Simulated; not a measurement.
# 1T-PbBrI monolayer: electron bands

1T-PbBrI monolayer, a = 4.473 Å in the plane. The bands below were computed with PBE (a plane-wave cutoff of 420 eV and 12 × 12 × 1 k-points). Zero is the top of the valence band.

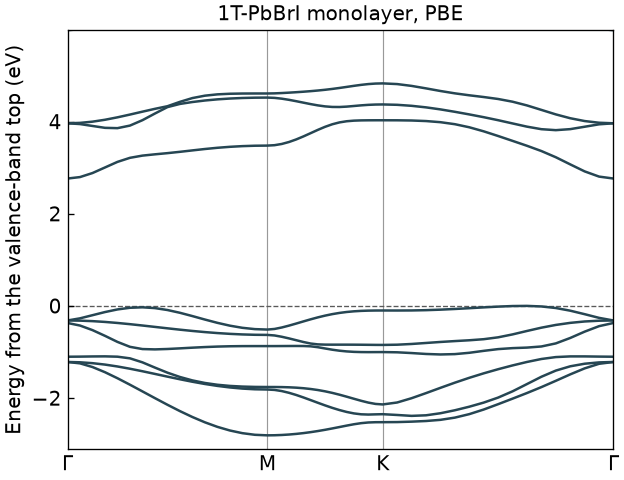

Along this path the valence-band top lies between Γ and K (about 37 % of the way from Γ) and the conduction-band bottom at Γ. That makes an indirect gap of 2.76 eV. Vertical transitions start at 3.07 eV, between Γ and M (about 6 % of the way from Γ). The top valence bands (6 of them) reach down to −2.8 eV. Gaps from PBE tend to fall short of measured ones, often by a third or more. Spin–orbit coupling is left out.

The run (SCF, bands and DOS, PBE-D3(BJ), PbIBr, 3 atoms, k-mesh 12×12×1, cutoff 420 eV) took 15 s on 2 threads of Intel Xeon Platinum 8375C at 2.90GHz (Ice Lake), shared host.
